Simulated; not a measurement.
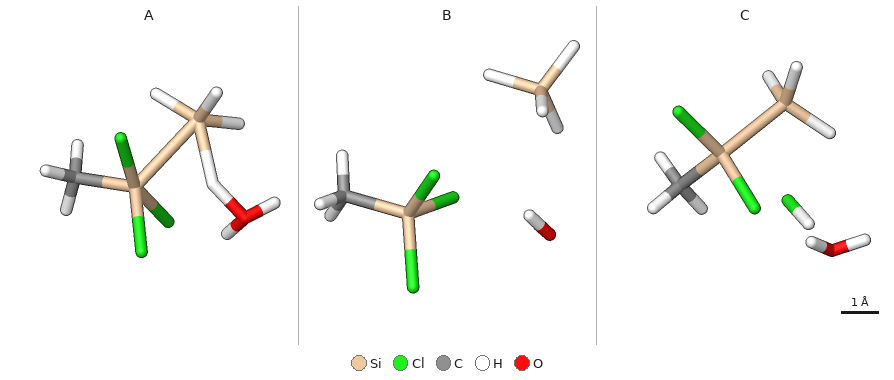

Three geometries of CH₉Cl₃OSi₂: a saddle point and the two minima that it joins, in shuffled order. The picture is a stick view, seen face on. Sticks join atoms that are closer than about 1.2 times the sum of their covalent radii (a little more with hydrogen).

Stationary points at PBE0-D4/def2-TZVP, single-point energies with CCSD(T)/CBS (def2-TZVPP where no basis is named). The energies are electronic, without zero-point or thermal terms, and both ends are the minima reached downhill from the saddle, with any fragments still in contact. CCSD(T)/CBS stands for a frozen-core estimate: MP2 correlation extrapolated from def2-TZVPP and def2-QZVPP, CCSD(T) minus MP2 from the smaller set.

### Which frame is the transition state, what reaction does it lead through, and what barrier is to be expected?

Frame A is the saddle point. Counted by bonded pieces, C holds CH₆Cl₂Si₂ + HCl + H₂O and B holds CH₃Cl₃Si + H₂O + SiH₄. From C over the saddle to B, bonds form: Cl–Si (4.15 → 2.36 → 2.05 Å), H–Si (3.86 → 1.84 → 1.48 Å), H–O (1.69 → 1.00 → 0.96 Å). Bonds break: Si–Si (2.34 → 2.52 → 4.91 Å), Cl–H (1.32 → 2.02 → 2.83 Å), H–O (0.97 → 1.27 → 3.40 Å). The saddle has one imaginary mode, 1052i cm⁻¹. With CCSD(T)/CBS the barrier is 48.1 kcal/mol from C and 65.6 kcal/mol from B, and B lies 17.4 kcal/mol below C.

Timing: 3 of the runs behind this (PBE0-D4/def2-TZVP vibrational analysis; inputs of 16 atoms) took 2 to 2.2 min of wall time each, on one NVIDIA H100 GPU, with 4 threads of AMD EPYC 7R13. Launch command: `dft run in.yaml --threads 4 --pin off --events-out ev --progress --plain --max-ram 66560MiB --backend cuda --devices 0, --max-vram 37GiB`. The hosts and some GPUs were shared, and the program was a development build.
